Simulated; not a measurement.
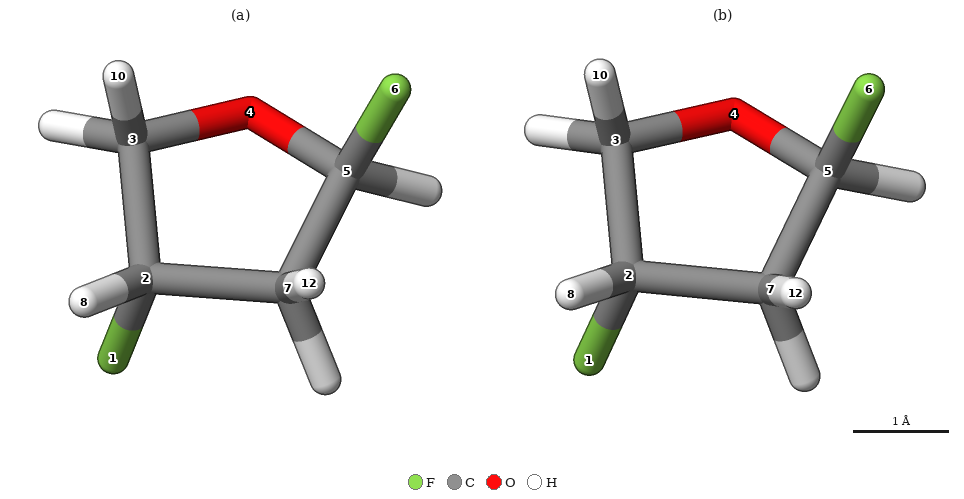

The structure of C4H6F2O before (left) and after (right) a relaxation, at one scale.

A stick model, seen at a tilt.

The start comes from PBE-D4/def2-SVP.

The calculation used RKS PBE0-D4/def2-TZVP.

Input file:
```yaml
crystal:
  periodic: [false, false, false]
  atoms:
    - {symbol: F, position_ang: [-0.473162, -1.382622, -1.577156]}
    - {symbol: C, position_ang: [0.422957, -0.721801, -0.738446]}
    - {symbol: C, position_ang: [0.158266, -1.116186, 0.712752]}
    - {symbol: O, position_ang: [-0.901984, -0.250308, 1.131360]}
    - {symbol: C, position_ang: [-0.676291, 1.001665, 0.574277]}
    - {symbol: F, position_ang: [0.095263, 1.786557, 1.440866]}
    - {symbol: C, position_ang: [0.120489, 0.782345, -0.729133]}
    - {symbol: H, position_ang: [1.452815, -0.967682, -1.076858]}
    - {symbol: H, position_ang: [-0.182113, -2.164343, 0.810915]}
    - {symbol: H, position_ang: [1.071435, -0.963325, 1.333624]}
    - {symbol: H, position_ang: [-1.655418, 1.514328, 0.465320]}
    - {symbol: H, position_ang: [1.042708, 1.394428, -0.697333]}
    - {symbol: H, position_ang: [-0.454765, 1.052146, -1.635489]}
basis:
  gaussian: {orbitals: def2-TZVP}
hamiltonian: {xc: pbe0, dispersion: d4}
relax: {f_tol: 0.005, max_steps: 150}
```

Command:
```bash
dft run in.yaml --threads 4 --pin off --events-out ev --progress --plain --max-ram 11315MiB
```

Describe what moved and what it gained.

Answer. Over 9 geometry steps the energy falls by 5.64 kJ/mol. Largest force component: 0.62 eV/Å at the start, 0.0026 eV/Å at the end. The largest move after the best rigid fit is that of H12, 0.13 Å. By element the largest moves are H 0.13 Å, F 0.12 Å, C 0.04 Å, O 0.02 Å. Near-neighbour distances that change, for instance: C2–H8 1.112 → 1.092 Å, C3–H10 1.115 → 1.096 Å, C5–C7 1.543 → 1.526 Å, O4–C5 1.389 → 1.374 Å.

Time and hardware: the PBE0-D4/def2-TZVP relaxation behind this (13 atoms in its input) took 53 s of wall time on 4 threads of Intel Xeon Platinum 8259CL. The host was shared, and the program was a development build.
